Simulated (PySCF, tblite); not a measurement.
# C₆H₁₅Ga: geometry, infrared bands and NMR shifts

Wanted: the infrared bands and NMR shifts of C₆H₁₅Ga (`CC(C)C[C@@H](C)[GaH2]`), by calculation.

The runs use tblite 0.8.0 and PySCF 2.14.0, with density-fitted response routines of our own; the level of theory stands in each step. All values are computed, except where a source is named. Atoms are numbered from 0 throughout.

## 1. Starting geometry

22 atoms, charge 0, multiplicity 1; geometry from: force field or distance geometry start.

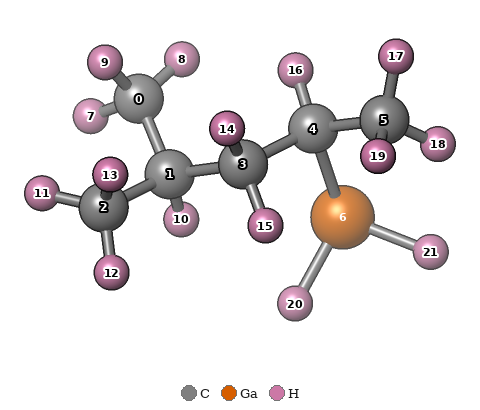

As it starts; carbon grey, gallium orange, hydrogen pink, atoms numbered; sticks join atoms by distance.

## 2. Relaxing the molecule with GFN2-xTB

What the job is given:

```
{"job": {"kind": "relax", "xc": "GFN2-xTB", "basis": "xTB"}, "charge": 0, "multiplicity": 1}
C     -1.818500     0.912200    -0.682600
C     -1.133400    -0.319200    -0.243600
C     -2.087400    -1.053700     0.714100
C      0.130200    -0.087700     0.558500
C      1.161400     0.686100    -0.229900
C      2.391200     0.891800     0.591600
Ga     1.691800    -0.624900    -1.700400
H     -2.637900     0.590300    -1.372200
H     -1.214100     1.674900    -1.166800
H     -2.373900     1.391400     0.173400
H     -0.928100    -0.982000    -1.107700
H     -3.159300    -0.901500     0.386400
H     -1.830200    -2.124300     0.793500
H     -1.958200    -0.571600     1.695800
H     -0.120700     0.405600     1.532700
H      0.632000    -1.079300     0.800400
H      0.734600     1.645400    -0.575600
H      2.496500     1.936900     0.926600
H      3.268600     0.631000    -0.062100
H      2.424900     0.215000     1.480500
H      1.082200    -2.151300    -1.474000
H      3.238100    -1.065800    -1.424900
```

Command:

```
OMP_NUM_THREADS=1 python probes_run.py task.json out
```

This one command runs all jobs of the session in turn.

Output:

```text
step      E/eV     max force
  0    -588.32569    2.551
  1    -588.56275    1.338
  2    -588.66251    1.093
  3    -588.76617    0.780
  4    -588.87812    0.789
  5    -588.97218    0.564
  6    -589.02016    0.410
  7    -589.04796    0.362
  8    -589.06957    0.392
  9    -589.08818    0.364
 10    -589.10813    0.300
 11    -589.12838    0.332
 12    -589.15113    0.430
 13    -589.17831    0.549
 14    -589.20856    0.468
 15    -589.23575    0.327
 16    -589.25543    0.298
 17    -589.26928    0.282
 18    -589.28127    0.276
 19    -589.29537    0.280
 20    -589.31144    0.344
 21    -589.32701    0.299
 22    -589.33978    0.301
 23    -589.34945    0.264
 24    -589.35700    0.212
 25    -589.36287    0.207
 26    -589.36768    0.189
 27    -589.37220    0.174
 28    -589.37609    0.134
 29    -589.37862    0.110
 30    -589.38010    0.108
 31    -589.38130    0.081
 32    -589.38253    0.071
 33    -589.38377    0.068
 34    -589.38460    0.064
 35    -589.38566    0.065
 36    -589.38682    0.072
 37    -589.38798    0.067
 38    -589.38885    0.063
 39    -589.38955    0.064
 40    -589.39028    0.054
 41    -589.39116    0.064
 42    -589.39223    0.069
 43    -589.39350    0.093
 44    -589.39496    0.099
 45    -589.39643    0.090
 46    -589.39768    0.073
 47    -589.39867    0.086
 48    -589.39957    0.085
 49    -589.40048    0.073
 50    -589.40141    0.090
 51    -589.40226    0.075
 52    -589.40291    0.054
 53    -589.40339    0.039
 54    -589.40375    0.042
 55    -589.40404    0.045
 56    -589.40426    0.041
 57    -589.40447    0.032
 58    -589.40466    0.030
 59    -589.40482    0.032
 60    -589.40494    0.034
 61    -589.40505    0.023
 62    -589.40512    0.020
 63    -589.40519    0.021
 64    -589.40528    0.028
 65    -589.40539    0.029
 66    -589.40549    0.021
 67    -589.40558    0.019
 68    -589.40566    0.021
 69    -589.40573    0.021
 70    -589.40580    0.018
 71    -589.40587    0.016
 72    -589.40593    0.020
 73    -589.40602    0.032
 74    -589.40613    0.036
 75    -589.40627    0.030
 76    -589.40640    0.025
 77    -589.40653    0.030
 78    -589.40669    0.033
 79    -589.40690    0.034
 80    -589.40719    0.038
 81    -589.40751    0.035
 82    -589.40777    0.029
 83    -589.40795    0.031
 84    -589.40810    0.031
 85    -589.40825    0.028
 86    -589.40838    0.024
 87    -589.40848    0.026
 88    -589.40859    0.024
 89    -589.40874    0.032
 90    -589.40895    0.037
 91    -589.40918    0.032
 92    -589.40941    0.029
 93    -589.40963    0.031
 94    -589.40989    0.038
 95    -589.41017    0.044
 96    -589.41042    0.041
 97    -589.41063    0.030
 98    -589.41084    0.032
 99    -589.41108    0.048
100    -589.41131    0.044
101    -589.41161    0.037
102    -589.41200    0.040
103    -589.41231    0.048
104    -589.41304    0.064
105    -589.41372    0.071
106    -589.41438    0.078
107    -589.41513    0.061
108    -589.41563    0.062
109    -589.41677    0.051
110    -589.41758    0.052
111    -589.41828    0.053
112    -589.41913    0.062
113    -589.42018    0.056
114    -589.42141    0.057
115    -589.42206    0.074
116    -589.42281    0.048
117    -589.42321    0.042
118    -589.42389    0.058
119    -589.42436    0.068
120    -589.42533    0.073
121    -589.42609    0.062
122    -589.42684    0.066
123    -589.42770    0.061
124    -589.42832    0.107
125    -589.43013    0.072
126    -589.43247    0.075
127    -589.43488    0.142
128    -589.43676    0.110
129    -589.43853    0.088
130    -589.44192    0.140
131    -589.44330    0.088
132    -589.44403    0.120
133    -589.44608    0.099
134    -589.44784    0.085
135    -589.45047    0.125
136    -589.45284    0.076
137    -589.45437    0.082
138    -589.45525    0.113
139    -589.45481    0.148
140    -589.45816    0.079
141    -589.45916    0.054
142    -589.46170    0.081
143    -589.46253    0.081
144    -589.46407    0.081
145    -589.46501    0.052
146    -589.46577    0.053
147    -589.46618    0.050
148    -589.46650    0.037
149    -589.46676    0.035
150    -589.46717    0.039
151    -589.46785    0.044
152    -589.46874    0.068
153    -589.46976    0.078
154    -589.47082    0.073
155    -589.47170    0.078
156    -589.47290    0.087
157    -589.47411    0.073
158    -589.47638    0.078
159    -589.47697    0.067
160    -589.47772    0.047
161    -589.47810    0.037
162    -589.47853    0.040
163    -589.47893    0.040
164    -589.47936    0.051
165    -589.47980    0.052
166    -589.48030    0.043
167    -589.48084    0.045
168    -589.48134    0.043
169    -589.48174    0.036
170    -589.48204    0.029
171    -589.48235    0.034
172    -589.48272    0.034
173    -589.48323    0.046
174    -589.48383    0.053
175    -589.48445    0.053
176    -589.48504    0.039
177    -589.48555    0.050
178    -589.48606    0.057
179    -589.48664    0.043
180    -589.48730    0.076
181    -589.48797    0.056
182    -589.48860    0.042
183    -589.48902    0.041
184    -589.48945    0.034
185    -589.49001    0.051
186    -589.49059    0.041
187    -589.49106    0.038
188    -589.49139    0.038
189    -589.49170    0.040
190    -589.49197    0.033
191    -589.49218    0.029
192    -589.49234    0.031
193    -589.49245    0.021
194    -589.49255    0.018
195    -589.49259    0.015
196    -589.49263    0.014
197    -589.49266    0.012
198    -589.49268    0.011
199    -589.49271    0.010
200    -589.49274    0.011
201    -589.49279    0.011
202    -589.49284    0.012
203    -589.49289    0.013
204    -589.49293    0.013
205    -589.49298    0.013
206    -589.49303    0.011
207    -589.49306    0.009
```

Relaxation path: (not every step is listed)

| step | energy from step 0 (eV) | largest force (eV/Å) |
| --- | --- | --- |
| 0 | 0.0000 | 2.5515 |
| 1 | -0.2371 | 1.3381 |
| 2 | -0.3368 | 1.0928 |
| 3 | -0.4405 | 0.7798 |
| 4 | -0.5524 | 0.7892 |
| 5 | -0.6465 | 0.5638 |
| 6 | -0.6945 | 0.4103 |
| 7 | -0.7223 | 0.3623 |
| 8 | -0.7439 | 0.3919 |
| 27 | -1.0465 | 0.1744 |
| 46 | -1.0720 | 0.0735 |
| 65 | -1.0797 | 0.0287 |
| 84 | -1.0824 | 0.0314 |
| 103 | -1.0866 | 0.0478 |
| 122 | -1.1011 | 0.0664 |
| 141 | -1.1335 | 0.0545 |
| 160 | -1.1520 | 0.0469 |
| 179 | -1.1609 | 0.0427 |
| 198 | -1.1670 | 0.0112 |
| 202 | -1.1671 | 0.0120 |
| 203 | -1.1672 | 0.0125 |
| 204 | -1.1672 | 0.0133 |
| 205 | -1.1673 | 0.0132 |
| 206 | -1.1673 | 0.0114 |
| 207 | -1.1674 | 0.0094 |

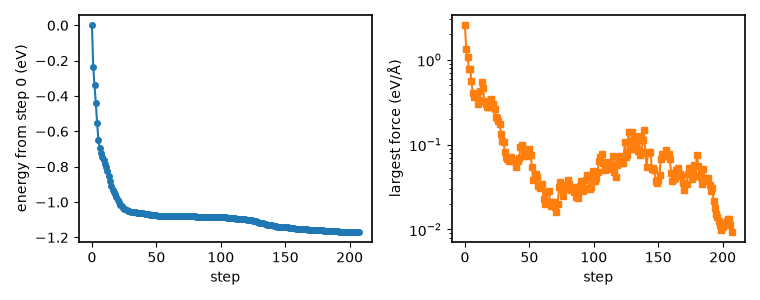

Energy and largest force along the relaxation.

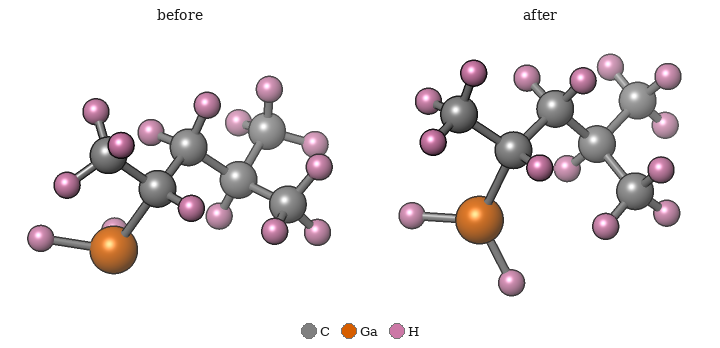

Before and after, at one scale.

Close pairs (by a distance rule), those that changed most:

| bond | before (Å) | after (Å) | change (Å) |
| --- | --- | --- | --- |
| Ga6–H20 | 1.659 | 1.593 | -0.067 |
| C0–C1 | 1.476 | 1.524 | +0.048 |
| C2–H11 | 1.131 | 1.088 | -0.044 |
| C3–H15 | 1.137 | 1.095 | -0.042 |
| C4–C5 | 1.493 | 1.533 | +0.040 |
| C0–H9 | 1.127 | 1.088 | -0.039 |
| Ga6–H21 | 1.631 | 1.593 | -0.038 |
| C5–H18 | 1.125 | 1.092 | -0.032 |

The end geometry stands in the next job.

## 3. Vibrational analysis with GFN2-xTB

What the job is given:

```
{"job": {"kind": "ir", "xc": "GFN2-xTB", "basis": "xTB"}, "charge": 0, "multiplicity": 1}
C     -1.593189     0.698343    -1.007401
C     -1.120874    -0.400145    -0.062349
C     -2.276601    -0.911082     0.793467
C      0.039751     0.069905     0.819619
C      1.232913     0.608800     0.016361
C      2.509112     0.604836     0.865225
Ga     1.584446    -0.563970    -1.640499
H     -2.464948     0.365890    -1.567203
H     -0.803085     0.950886    -1.721020
H     -1.862148     1.592737    -0.449167
H     -0.743939    -1.244751    -0.680101
H     -3.075015    -1.303788     0.168176
H     -1.942665    -1.702996     1.460123
H     -2.681373    -0.101533     1.397533
H     -0.321999     0.838771     1.510066
H      0.376923    -0.780334     1.422168
H      1.012652     1.645857    -0.271826
H      2.353187     1.101441     1.824043
H      3.317802     1.117497     0.339167
H      2.834546    -0.421330     1.060396
H      2.759927    -1.637941    -1.607895
H      0.854166    -0.507707    -3.055092
```

Output:

```text
mode    cm-1     km/mol
  1      75.3      0.06
  2      90.5      0.97
  3     114.6      0.11
  4     128.1      1.15
  5     173.6      0.60
  6     206.7      0.01
  7     215.8      0.13
  8     238.1      1.23
  9     251.9      0.49
 10     309.6     11.32
 11     362.9     33.78
 12     399.8     44.93
 13     424.7    146.55
 14     452.6     54.75
 15     466.8     36.07
 16     501.7     42.70
 17     719.6    484.08
 18     855.9      1.40
 19     894.4      3.50
 20     931.6      1.92
 21     946.6      0.98
 22     969.7     14.18
 23     986.9      0.76
 24     995.9      0.81
 25    1059.4      7.48
 26    1069.1      2.25
 27    1122.1      3.59
 28    1157.2      7.24
 29    1184.2      2.09
 30    1196.2     29.24
 31    1239.5      5.25
 32    1275.8      6.59
 33    1299.0      2.43
 34    1328.0     10.69
 35    1346.3      2.01
 36    1399.0     12.85
 37    1405.1      2.66
 38    1417.5      4.83
 39    1476.3      7.96
 40    1481.1      7.90
 41    1485.1      4.60
 42    1490.9      3.92
 43    1494.1      8.28
 44    1498.2    286.68
 45    1500.7     47.17
 46    1504.0     15.20
 47    1550.2    809.09
 48    2718.0    164.98
 49    2864.1     45.57
 50    2928.1     58.22
 51    2940.4     37.99
 52    2946.4     35.54
 53    2947.2     55.58
 54    2970.7     37.39
 55    2985.4     57.28
 56    3027.1      1.26
 57    3029.1     21.70
 58    3031.5     48.43
 59    3035.1     62.94
 60    3039.5     31.08
```

The strongest bands and the atoms that carry them (share of the mass-weighted mode):

| cm⁻¹ | km/mol | atoms |
| --- | --- | --- |
| 425 | 146.6 | H21 31 %, H20 28 % |
| 720 | 484.1 | H21 51 %, H20 46 % |
| 1498 | 286.7 | H21 45 %, H20 31 % |
| 1550 | 809.1 | H20 56 %, H21 41 % |
| 2718 | 165.0 | H10 93 % |
| 2928 | 58.2 | H15 50 %, H14 40 % |
| 2985 | 57.3 | H17 89 % |
| 3035 | 62.9 | H12 44 %, H7 27 %, H9 13 % |

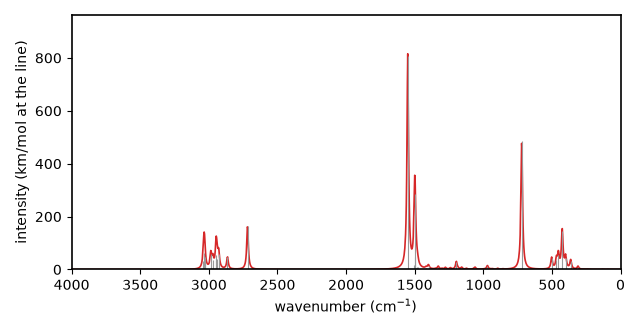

The infrared spectrum from these modes, unscaled. Lines are broadened to a width of 14 cm⁻¹ (Lorentzian).

## 4. Nuclear shieldings: PBE0/pcSseg-1

Settings changed since step 3:

```diff
@@ -1,2 +1,2 @@
-{"job": {"kind": "ir", "xc": "GFN2-xTB", "basis": "xTB"}, "charge": 0, "multiplicity": 1}
+{"job": {"kind": "nmr", "xc": "PBE0", "basis": "pcSseg-1"}, "charge": 0, "multiplicity": 1}
 C     -1.593189     0.698343    -1.007401
```

Method: GIAO PBE0/pcSseg-1 NMR shielding, non-relativistic, gas phase.

Output:

```text
coarse grid: 75576 points
cycle   1  E = -2161.5947389131  dE = -1.870e-01  |g| = 1.034e+00  |ddm| = 4.025e+00
cycle   2  E = -2161.5237256139  dE =  7.101e-02  |g| = 1.219e+00  |ddm| = 1.361e+00
cycle   3  E = -2161.7115934685  dE = -1.879e-01  |g| = 9.469e-02  |ddm| = 8.663e-01
cycle   4  E = -2161.7129307253  dE = -1.337e-03  |g| = 4.877e-02  |ddm| = 1.301e-01
cycle   5  E = -2161.7135196357  dE = -5.889e-04  |g| = 5.890e-03  |ddm| = 4.900e-02
cycle   6  E = -2161.7135268877  dE = -7.252e-06  |g| = 1.938e-03  |ddm| = 7.600e-03
final grid: 161120 points
cycle   7  E = -2161.7135933103  dE =  6.117e-08  |g| = 2.162e-03  |ddm| = 4.615e-03
cycle   8  E = -2161.7135927543  dE =  5.560e-07  |g| = 2.659e-03  |ddm| = 3.926e-03
cycle   9  E = -2161.7135943883  dE = -1.634e-06  |g| = 2.277e-04  |ddm| = 2.269e-03
cycle  10  E = -2161.7135944017  dE = -1.339e-08  |g| = 3.043e-05  |ddm| = 2.407e-04
cycle  11  E = -2161.7135944019  dE = -1.719e-10  |g| = 5.610e-06  |ddm| = 3.115e-05
converged SCF energy = -2161.7135944019

GIAO shielding tensors (ppm)
atom      isotropic    diamagn.    paramagn.     s11        s22        s33       span
  0 C      162.863     249.664     -86.801    150.934    155.725    181.931     30.997
  1 C      145.566     249.697    -104.131    132.599    150.869    153.230     20.631
  2 C      160.479     245.545     -85.066    141.695    151.332    188.410     46.715
  3 C      137.359     249.561    -112.202    111.538    133.863    166.675     55.137
  4 C      150.212     250.078     -99.866    121.848    163.402    165.388     43.540
  5 C      163.115     245.508     -82.393    152.168    154.269    182.909     30.741
  6 Ga    1111.744    2638.547   -1526.803    884.815   1047.828   1402.590    517.775
  7 H       30.642      31.014      -0.371     26.495     28.066     37.366     10.871
  8 H       29.324      32.211      -2.887     24.091     30.120     33.760      9.669
  9 H       31.050      32.021      -0.971     27.977     28.627     36.546      8.568
 10 H       30.978      34.433      -3.455     26.852     31.788     34.293      7.441
 11 H       30.581      29.314       1.267     26.116     28.007     37.619     11.503
 12 H       30.556      29.962       0.595     25.857     28.670     37.142     11.285
 13 H       30.858      30.166       0.692     27.469     28.685     36.421      8.952
 14 H       30.204      34.016      -3.812     26.301     30.041     34.269      7.968
 15 H       30.078      34.690      -4.612     25.649     31.393     33.192      7.543
 16 H       29.814      33.405      -3.591     25.449     30.590     33.404      7.955
 17 H       30.239      29.379       0.861     25.594     28.127     36.997     11.404
 18 H       30.125      28.700       1.424     25.487     27.426     37.461     11.975
 19 H       29.934      30.071      -0.136     25.739     28.560     35.505      9.766
 20 H       24.914      28.612      -3.698     19.930     21.304     33.508     13.579
 21 H       24.588      28.461      -3.874     19.294     21.715     32.754     13.460
```

Run time: 96 s. Hardware: 1 thread of Arm Neoverse N1, shared host; peak memory 0.92 GiB.

The references, computed at this level on geometries of the same kind, shield at (ppm): ¹H TMS 31.72, ¹³C TMS 186.9. Their shielding less the atom's gives the shift. The references are single molecules in the gas phase. Atoms listed in one row are averaged.

| atoms | environment | σ (ppm) | δ (ppm) |
| --- | --- | --- | --- |
| C3 | sp3 CH2 | 137.4 | 49.6 |
| C1 | sp3 CH | 145.6 | 41.4 |
| C4 | sp3 CH bonded to Ga | 150.2 | 36.7 |
| C2 | methyl carbon | 160.5 | 26.4 |
| C0 | methyl carbon | 162.9 | 24.1 |
| C5 | methyl carbon | 163.1 | 23.8 |
| H20, H21 | hydrogen on a Ga bonded to C | 24.75 | 6.97 |
| H16 | hydrogen on an sp3 CH bonded to Ga | 29.81 | 1.90 |
| H15 | hydrogen on an sp3 CH2 | 30.08 | 1.64 |
| H17, H18, H19 | hydrogen on a methyl carbon | 30.10 | 1.62 |
| H14 | hydrogen on an sp3 CH2 | 30.20 | 1.51 |
| H7, H8, H9 | hydrogen on a methyl carbon | 30.34 | 1.38 |
| H11, H12, H13 | hydrogen on a methyl carbon | 30.67 | 1.05 |
| H10 | hydrogen on an sp3 CH | 30.98 | 0.74 |
| Ga6 | Ga bonded to C, 2 H | 1112 | – |

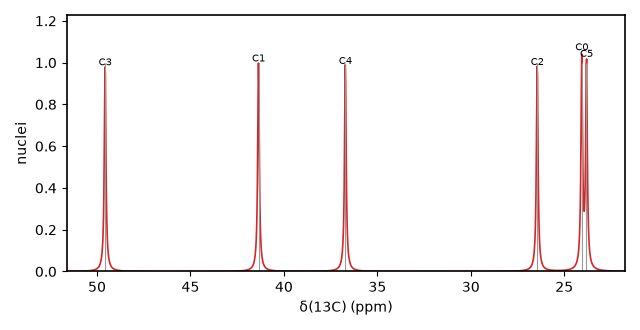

¹³C lines at the computed shifts, without couplings. Lines are broadened to a width of 0.10 ppm (Lorentzian).

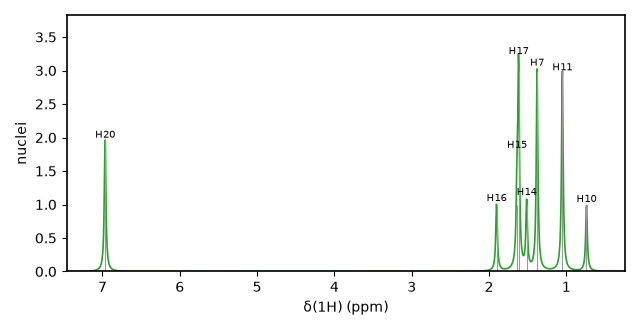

¹H lines at the computed shifts, without couplings. Lines are broadened to a width of 0.02 ppm (Lorentzian).

Charges from the same density, by scheme (e):

| atoms | Mulliken | IAO | Hirshfeld | ESP fit |
| --- | --- | --- | --- | --- |
| C0 | -0.20 | -0.41 | -0.12 | -0.40 |
| C1 | -0.50 | -0.07 | -0.01 | 0.36 |
| C2 | -0.18 | -0.42 | -0.12 | -0.58 |
| C3 | -0.08 | -0.25 | -0.07 | -0.27 |
| C4 | -0.67 | -0.35 | -0.12 | 0.16 |
| C5 | -0.20 | -0.40 | -0.13 | -0.41 |
| Ga6 | 0.46 | 0.47 | 0.41 | 0.57 |

Hirshfeld charges:

C0 -0.12; C1 -0.01; C2 -0.12; C3 -0.07; C4 -0.12; C5 -0.13; Ga6 0.41; H7 0.04; H8 0.03; H9 0.04; H10 0.03; H11 0.04; H12 0.04; H13 0.04; H14 0.03; H15 0.03; H16 0.02; H17 0.04; H18 0.04; H19 0.03; H20 -0.15; H21 -0.14

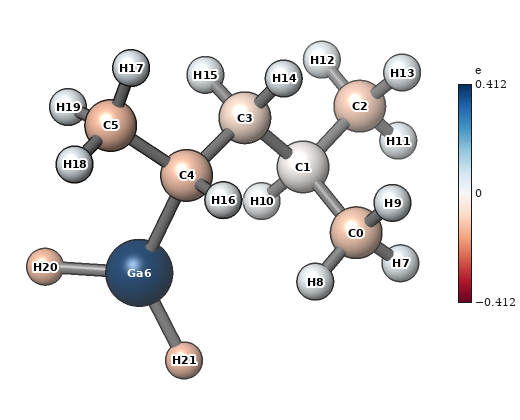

Hirshfeld charges, as colours on the atoms.

Mayer bond orders: C0–C1 1.02, C1–C2 1.06, C1–C3 1.00, C3–C4 0.98, C4–C5 1.03, C4–Ga6 0.78.

The fields below are evaluated on a grid from the run's orbitals.

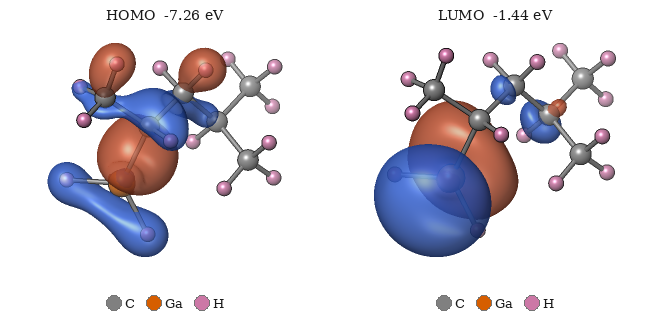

Frontier orbitals at PBE0/pcSseg-1; each surface holds 70 % of the orbital's density, blue and red mark the sign.

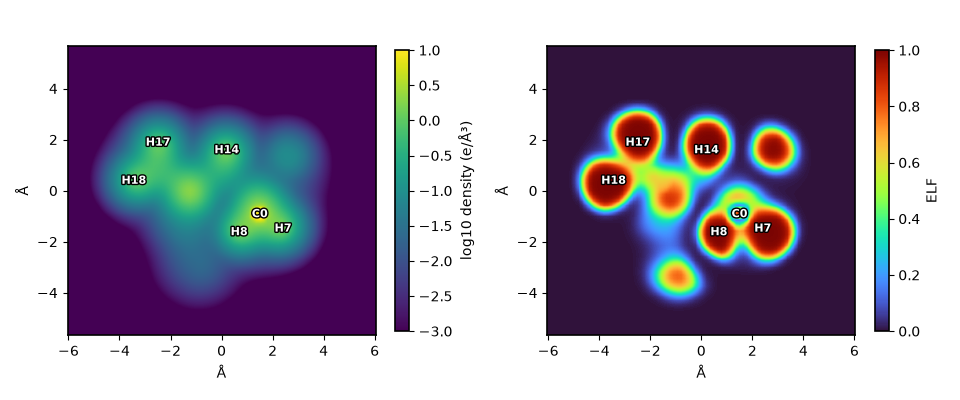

Density (left) and ELF (right) in a plane through or near 6 of the atoms.

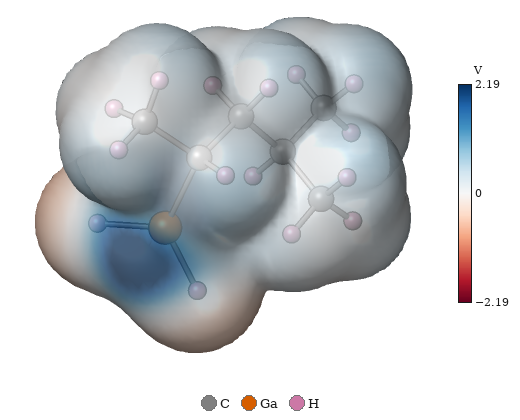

Electrostatic potential on the surface of density 0.002 e/bohr³; red is low, blue high. It runs from -0.55 to 2.19 V.

## 5. Summary of results

| quantity | value |
| --- | --- |
| strongest single infrared mode (GFN2-xTB) | 1550 cm⁻¹, 809 km/mol |
| zero-point energy (GFN2-xTB) | 116.0 kcal/mol |
| ¹³C shifts against TMS (PBE0/pcSseg-1) | 49.6, 41.4, 36.7, 26.4, 24.1, 23.8 ppm |
| ¹H shifts against TMS (PBE0/pcSseg-1, means over atoms taken as alike) | 6.97, 1.90, 1.64, 1.62, 1.51, 1.38, 1.05, 0.74 ppm |
| shieldings of Ga (PBE0/pcSseg-1) | Ga6 1111.7 ppm |
| surface potential, least and greatest | -0.55 V and 2.19 V |

In words: Relaxing lowered the energy by 1.167 eV in 207 steps; the close pair that moved most is Ga6–H20, from 1.659 to 1.593 Å. All 60 modes are real, so the xTB geometry is a minimum. The strongest single mode, at 1550 cm⁻¹, moves mainly H20 and H21. Unscaled tight-binding wavenumbers are off by several per cent, some by more. Its intensities can rank the bands wrongly. At PBE0/pcSseg-1: The widest tensor belongs to Ga6: span 518 ppm, with a paramagnetic part of -1527 ppm. By nearest atom (PBE0/pcSseg-1), the HOMO sits on C4 34 %; Ga6 17 % and the LUMO on Ga6 44 %; H20, H21 about 14 % each. Spin-orbit coupling is left out, which matters for shieldings and couplings at and beside the heavy atoms.
